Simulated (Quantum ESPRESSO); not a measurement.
# Dipole at the next field: 2H-NbSSe, 1 layer

**Set-up.** Quantum ESPRESSO 7.5, PBE, GBRV ultrasoft; sawtooth field along the normal with dipole correction, ions clamped, threshold 1e-9 Ry; cell area 10.091 Å².

```
field (V/Å)  dipole (e Å a cell)
          0             −0.01268
        0.1              0.01707
        0.2              0.04682
```

**Question.** What is the dipole at 0.4 V/Å, and what electrostatic thickness 4πα/A follows from the rows?

**Worked estimate.** The slope is (0.04682 − (−0.01268))/0.2 = 0.2975 e Å²/V, so 4πα/A = 180.95 × 0.2975/10.091 = 5.33 Å. Linear response gives p = −0.01268 + 0.2975 × (0.4) = 0.10632 e Å; a parabola through the three rows gives 0.10632.

**Check.** p = 0.10645 e Å. The line misses by 0.1 % of the induced dipole and the parabola by 0.1 %. The response is linear over this range.

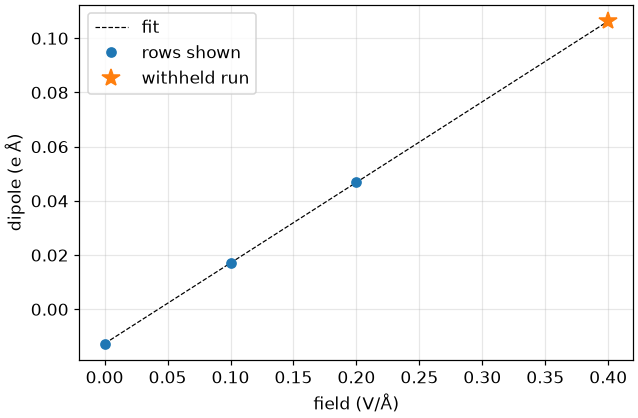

The rows shown, the fit and the withheld run.

**Limits.** Electrons alone respond; local and semilocal functionals tend to overscreen.

Wall times in the study that this comes from, which may hold more runs than are used here (Quantum ESPRESSO's pw.x, SCF, PBE, NbSeS, 3 atoms, k-mesh 12×12×1, cutoff 40 Ry): 4 runs, 28 to 39 s each, on 4 MPI ranks of Arm Neoverse V2, shared host.

[Logs are printed without paths, hosts, clocks, repeated set-up lines and the standing remarks that a program may print on its own settings, such as how far it seeks lower states.]
